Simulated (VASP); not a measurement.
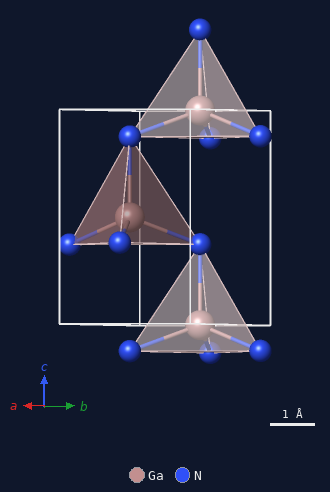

Fig. 1: The structure as given in the input (polyhedral view of the cell of the calculation, seen at an oblique angle; polyhedra are completed across the faces of the cell).

Run report: GaN, single-point calculation

- system: GaN (4 atoms in the cell)
- method: DFT, plane waves, PAW, settings varied from a PBE run (VASP 6.6.1)

The structure was built on a prototype by a generator. The geometry comes from this level: r2SCAN (a point of a series of strains).

## OSZICAR
```
N       E                     dE             d eps       ncg     rms          rms(c)
DAV:   1     0.291876514065E+03    0.29188E+03   -0.16734E+04  5518   0.232E+03
DAV:   2     0.109587107567E+02   -0.28092E+03   -0.25911E+03  4646   0.495E+02
DAV:   3    -0.269253361428E+02   -0.37884E+02   -0.37271E+02  5250   0.134E+02
DAV:   4    -0.281002060963E+02   -0.11749E+01   -0.11727E+01  5170   0.261E+01
DAV:   5    -0.281206400501E+02   -0.20434E-01   -0.20433E-01  5492   0.343E+00    0.117E+01
DAV:   6    -0.235505119576E+02    0.45701E+01   -0.74325E+00  7366   0.476E+01    0.315E+00
DAV:   7    -0.236467900959E+02   -0.96278E-01   -0.16032E+00  4872   0.822E+00    0.286E+00
DAV:   8    -0.236407116654E+02    0.60784E-02   -0.95852E-02  6916   0.473E+00    0.674E-01
DAV:   9    -0.236280490030E+02    0.12663E-01   -0.36125E-02  6818   0.350E+00    0.245E-01
DAV:  10    -0.236286124792E+02   -0.56348E-03   -0.29796E-03  5242   0.377E-01    0.621E-02
DAV:  11    -0.236285665370E+02    0.45942E-04   -0.33112E-04  7080   0.318E-01    0.139E-02
DAV:  12    -0.236285712398E+02   -0.47028E-05   -0.43292E-05  5916   0.826E-02    0.369E-03
DAV:  13    -0.236285721367E+02   -0.89691E-06   -0.56211E-06  5174   0.199E-02    0.109E-03
DAV:  14    -0.236285721663E+02   -0.29643E-07   -0.26879E-07  4906   0.569E-03
   1 F= -.23628572E+02 E0= -.23628572E+02  d E =-.514827E-11
```

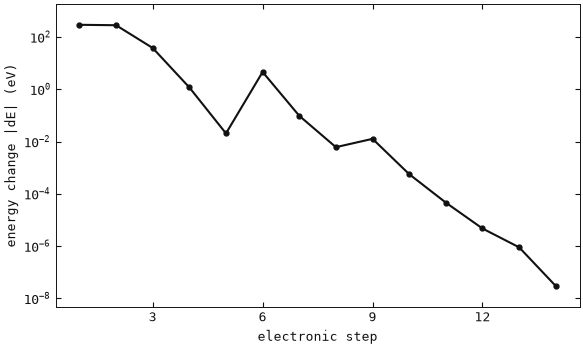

Fig. 2: Convergence of the self-consistent field: energy change |dE| against the electronic step. It takes 14 electronic steps. The density is held fixed in the first few steps, and dE rises again when its update begins.

## Parts of OUTCAR
```
k-points           NKPTS =     76   k-points in BZ     NKDIM =     76   number of bands    NBANDS=     30

   NELECT =      36.0000    total number of electrons

   dimension x,y,z NGX =    24 NGY =   24 NGZ =   40
   dimension x,y,z NGXF=    48 NGYF=   48 NGZF=   80

  energy-cutoff  :      520.00
  volume of cell :       40.24
      direct lattice vectors                 reciprocal lattice vectors
     3.055823401 -0.000000000  0.000000000     0.327244042  0.188934435  0.000000000
    -1.527911701  2.646420695  0.000000000     0.000000000  0.377868871  0.000000000
     0.000000000  0.000000000  4.976280220     0.000000000  0.000000000  0.200953314

 k-points in reciprocal lattice and weights: KPOINTS created by Atomic Simulation Env
   0.00000000  0.00000000  0.00000000       0.001
   0.08333333  0.00000000  0.00000000       0.007
   0.16666667  0.00000000  0.00000000       0.007
   0.25000000  0.00000000  0.00000000       0.007
   0.33333333  0.00000000  0.00000000       0.007
   0.41666667  0.00000000  0.00000000       0.007
   0.50000000  0.00000000  0.00000000       0.003
   0.08333333  0.08333333  0.00000000       0.007
   0.16666667  0.08333333  0.00000000       0.014
   0.25000000  0.08333333  0.00000000       0.014
   0.33333333  0.08333333  0.00000000       0.014
   0.41666667  0.08333333  0.00000000       0.014
   0.16666667  0.16666667  0.00000000       0.007
   0.25000000  0.16666667  0.00000000       0.014
   0.33333333  0.16666667  0.00000000       0.014
   0.41666667  0.16666667  0.00000000       0.007
   0.25000000  0.25000000  0.00000000       0.007
   0.33333333  0.25000000  0.00000000       0.014
   0.33333333  0.33333333  0.00000000       0.002
   0.00000000  0.00000000  0.16666667       0.002
   0.08333333  0.00000000  0.16666667       0.014
   0.16666667  0.00000000  0.16666667       0.014
   0.25000000  0.00000000  0.16666667       0.014
   0.33333333  0.00000000  0.16666667       0.014
   0.41666667  0.00000000  0.16666667       0.014
   0.50000000  0.00000000  0.16666667       0.007
   0.08333333  0.08333333  0.16666667       0.014
   0.16666667  0.08333333  0.16666667       0.028
   0.25000000  0.08333333  0.16666667       0.028
   0.33333333  0.08333333  0.16666667       0.028
   0.41666667  0.08333333  0.16666667       0.028
   0.16666667  0.16666667  0.16666667       0.014
   0.25000000  0.16666667  0.16666667       0.028
   0.33333333  0.16666667  0.16666667       0.028
   0.41666667  0.16666667  0.16666667       0.014
   0.25000000  0.25000000  0.16666667       0.014
   0.33333333  0.25000000  0.16666667       0.028
   0.33333333  0.33333333  0.16666667       0.005
   0.00000000  0.00000000  0.33333333       0.002
   0.08333333  0.00000000  0.33333333       0.014
   0.16666667  0.00000000  0.33333333       0.014
   0.25000000  0.00000000  0.33333333       0.014
   0.33333333  0.00000000  0.33333333       0.014
   0.41666667  0.00000000  0.33333333       0.014
   0.50000000  0.00000000  0.33333333       0.007
   0.08333333  0.08333333  0.33333333       0.014
   0.16666667  0.08333333  0.33333333       0.028
   0.25000000  0.08333333  0.33333333       0.028
   0.33333333  0.08333333  0.33333333       0.028
   0.41666667  0.08333333  0.33333333       0.028
   0.16666667  0.16666667  0.33333333       0.014
   0.25000000  0.16666667  0.33333333       0.028
   0.33333333  0.16666667  0.33333333       0.028
   0.41666667  0.16666667  0.33333333       0.014
   0.25000000  0.25000000  0.33333333       0.014
   0.33333333  0.25000000  0.33333333       0.028
   0.33333333  0.33333333  0.33333333       0.005
   0.00000000  0.00000000  0.50000000       0.001
   0.08333333  0.00000000  0.50000000       0.007
   0.16666667  0.00000000  0.50000000       0.007
   0.25000000  0.00000000  0.50000000       0.007
   0.33333333  0.00000000  0.50000000       0.007
   0.41666667  0.00000000  0.50000000       0.007
   0.50000000  0.00000000  0.50000000       0.003
   0.08333333  0.08333333  0.50000000       0.007
   0.16666667  0.08333333  0.50000000       0.014
   0.25000000  0.08333333  0.50000000       0.014
   0.33333333  0.08333333  0.50000000       0.014
   0.41666667  0.08333333  0.50000000       0.014
   0.16666667  0.16666667  0.50000000       0.007
   0.25000000  0.16666667  0.50000000       0.014
   0.33333333  0.16666667  0.50000000       0.014
   0.41666667  0.16666667  0.50000000       0.007
   0.25000000  0.25000000  0.50000000       0.007
   0.33333333  0.25000000  0.50000000       0.014
   0.33333333  0.33333333  0.50000000       0.002

 E-fermi :   7.2002

 k-point     1 :       0.0000    0.0000    0.0000
  band No.  band energies     occupation
      1     -10.3564      2.00000
      2      -9.0198      2.00000
      3      -6.8088      2.00000
      4      -6.7883      2.00000
      5      -6.7883      2.00000
      6      -6.6978      2.00000
      7      -6.6978      2.00000
      8      -6.4111      2.00000
      9      -6.4111      2.00000
     10      -6.2710      2.00000
     11      -6.2710      2.00000
     12      -5.0339      2.00000
     13      -1.1550      2.00000
     14       5.5976      2.00000
     15       5.5976      2.00000
     16       6.7430      2.00000
     17       6.8022      2.00000
     18       6.8022      2.00000
     19       9.5647      0.00000
     20      11.9045      0.00000
     21      16.7260      0.00000
     22      17.4339      0.00000
     23      17.4339      0.00000
     24      18.3759      0.00000
     25      19.4727      0.00000
     26      19.4727      0.00000
     27      22.0896      0.00000
     28      23.3507      0.00000
     29      23.3507      0.00000
     30      25.5779      0.00000

 k-point     2 :       0.0833    0.0000    0.0000
  band No.  band energies     occupation
      1     -10.2707      2.00000
      2      -8.9922      2.00000
      3      -6.8022      2.00000
      4      -6.7739      2.00000
      5      -6.7685      2.00000
      6      -6.6883      2.00000
      7      -6.6782      2.00000
      8      -6.4202      2.00000
      9      -6.4126      2.00000
     10      -6.2916      2.00000
     11      -6.2686      2.00000
     12      -4.9774      2.00000
     13      -1.0409      2.00000
     14       5.0465      2.00000
     15       5.4257      2.00000
     16       6.2290      2.00000
     17       6.6634      2.00000
     18       6.7302      2.00000
     19      10.0702      0.00000
     20      12.3533      0.00000
     21      16.4813      0.00000
     22      16.8984      0.00000
     23      17.6504      0.00000
     24      18.5148      0.00000
     25      19.0950      0.00000
     26      19.6535      0.00000
     27      21.3788      0.00000
     28      22.8482      0.00000
     29      23.9910      0.00000
     30      25.7404      0.00000

 k-point     3 :       0.1667    0.0000    0.0000
  band No.  band energies     occupation
      1     -10.0314      2.00000
      2      -8.9228      2.00000
      3      -6.7715      2.00000
      4      -6.7387      2.00000
      5      -6.7170      2.00000
      6      -6.6495      2.00000
      7      -6.6240      2.00000
      8      -6.4449      2.00000
      9      -6.4104      2.00000
     10      -6.3346      2.00000
     11      -6.2627      2.00000
     12      -4.8229      2.00000
     13      -0.7080      2.00000
     14       3.7659      2.00000
     15       4.9978      2.00000
     16       5.0997      2.00000
     17       6.4096      2.00000
     18       6.5201      2.00000
     19      10.9849      0.00000
     20      13.2099      0.00000
     21      15.5289      0.00000
     22      16.3529      0.00000
     23      18.1182      0.00000
     24      18.1258      0.00000
     25      19.1233      0.00000
     26      20.0457      0.00000
     27      20.3734      0.00000
     28      22.5606      0.00000
     29      24.4014      0.00000
     30      27.3179      0.00000

 k-point     4 :       0.2500    0.0000    0.0000
  band No.  band energies     occupation
      1      -9.6961      2.00000
      2      -8.8431      2.00000
      3      -6.7363      2.00000
      4      -6.7033      2.00000
      5      -6.6416      2.00000
      6      -6.5495      2.00000
      7      -6.5361      2.00000
      8      -6.4709      2.00000
      9      -6.3903      2.00000
     10      -6.3549      2.00000
     11      -6.2553      2.00000
     12      -4.6052      2.00000
     13      -0.1973      2.00000
     14       2.3078      2.00000
     15       3.8488      2.00000
     16       4.4799      2.00000
     17       5.9581      2.00000
     18       6.2228      2.00000
     19      11.8066      0.00000
     20      13.5071      0.00000
     21      14.6499      0.00000
     22      16.0377      0.00000
     23      17.8739      0.00000
     24      18.3539      0.00000
     25      18.9331      0.00000
     26      20.5674      0.00000
     27      20.6069      0.00000
     28      23.3073      0.00000
     29      24.2480      0.00000
     30      27.9381      0.00000

 k-point     5 :       0.3333    0.0000    0.0000
  band No.  band energies     occupation
      1      -9.3616      2.00000
      2      -8.7824      2.00000
      3      -6.7239      2.00000
      4      -6.6850      2.00000
      5      -6.5880      2.00000
      6      -6.4796      2.00000
      7      -6.4766      2.00000
      8      -6.4349      2.00000
      9      -6.3476      2.00000
     10      -6.2465      2.00000
     11      -6.1388      2.00000
     12      -4.4048      2.00000
     13       0.2603      2.00000
     14       1.1974      2.00000
     15       2.6566      2.00000
     16       4.0127      2.00000
     17       5.3129      2.00000
     18       5.9264      2.00000
     19      12.2415      0.00000
     20      13.3004      0.00000
     21      13.8500      0.00000
     22      16.1226      0.00000
     23      18.0177      0.00000
     24      18.1755      0.00000
     25      19.0867      0.00000
     26      21.2103      0.00000
     27      21.3259      0.00000
     28      24.2852      0.00000
     29      24.8460      0.00000
     30      26.9689      0.00000

 [... the levels of 70 k-points are left out ...]

 k-point    76 :       0.3333    0.3333    0.5000
  band No.  band energies     occupation
      1      -8.7565      2.00000
      2      -8.7565      2.00000
      3      -6.6273      2.00000
      4      -6.6273      2.00000
      5      -6.5972      2.00000
      6      -6.5972      2.00000
      7      -6.3886      2.00000
      8      -6.3886      2.00000
      9      -6.3557      2.00000
     10      -6.3557      2.00000
     11      -4.5237      2.00000
     12      -4.5237      2.00000
     13       0.0293      2.00000
     14       0.0293      2.00000
     15       1.9118      2.00000
     16       1.9118      2.00000
     17       5.0622      2.00000
     18       5.0622      2.00000
     19      13.9786      0.00000
     20      13.9786      0.00000
     21      14.4404      0.00000
     22      14.4404      0.00000
     23      16.9310      0.00000
     24      16.9310      0.00000
     25      21.4603      0.00000
     26      21.4603      0.00000
     27      22.4944      0.00000
     28      22.4944      0.00000
     29      26.1745      0.00000
     30      26.1745      0.00000

  Total        9.4044417      9.4044417      9.4989767      0.0000000      0.0000000      0.0000000
  in kB      374.4136197    374.4136197    378.1772864      0.0000000      0.0000000      0.0000000
  external PRESSURE =     375.6681753 kB  Pullay stress =       0.0000000 kB

 POSITION                                       TOTAL-FORCE (eV/Angst)
 -----------------------------------------------------------------------------------
      0.00000      1.76428      4.97264        -0.000000     -0.000000      0.007232
      1.52791      0.88214      2.48450         0.000000      0.000000      0.007232
      0.00000      1.76428      1.86974        -0.000000     -0.000000     -0.007232
      1.52791      0.88214      4.35788         0.000000      0.000000     -0.007232
 -----------------------------------------------------------------------------------
    total drift:                               -0.000000     -0.000000      0.000129

  FREE ENERGIE OF THE ION-ELECTRON SYSTEM (eV)
  ---------------------------------------------------
  free  energy   TOTEN  =       -23.6285721663 eV

  energy  without entropy=      -23.6285721663  energy(sigma->0) =      -23.62857217
```

This output came from the following input.

## INCAR
```
ENCUT = 520.000000
SIGMA = 0.020000
EDIFF = 1.00e-07
GGA = PE
PREC = Accurate
IBRION = -1
ISIF = 2
ISMEAR = -1
NELM = 120
NSW = 0
LASPH = .TRUE.
LCHARG = .FALSE.
LWAVE = .FALSE.
LREAL = .FALSE.
NBANDS = 30
```

## KPOINTS
```
KPOINTS created by Atomic Simulation Environment
0
Gamma
12 12 6
0 0 0
```

## POSCAR
```
Ga N
 1.0000000000000000
     3.0558234010817764   -0.0000000000288674    0.0000000000000000
    -1.5279117005158882    2.6464206948302160    0.0000000000000000
     0.0000000000000000    0.0000000000000000    4.9762802200999996
 Ga  N
   2   2
Cartesian
  0.0000000000166667  1.7642804632105213 -0.0036375137309580
  1.5279117005492209  0.8821402315908270  2.4845025963190421
  0.0000000000166667  1.7642804632105213  1.8697425962684582
  1.5279117005492209  0.8821402315908270  4.3578827063184589
```

Run as:
```bash
mpirun -np 1 vasp_std
```

## Results in brief

- outcome: converged
- space group (tolerance 0.01 Å): P6₃mc (186)
- electrons treated: 36
- free energy: −23.6286 eV
- Fermi energy: 7.200 eV
- band gap: 2.76 eV
- pressure: 37.57 GPa
- largest force (length of the vector): 0.007 eV/Å
- hardware: 1 CPU thread, shared host
- wall time: 83 s
- peak memory: 0.21 GiB

Settings chosen away from the usual ones: NBANDS changed. The cell is under a pressure of 38 GPa at this level, so it is not at its equilibrium volume.

Hardware used: one MPI rank of Intel Xeon Platinum 8488C. The machine was shared with other jobs.
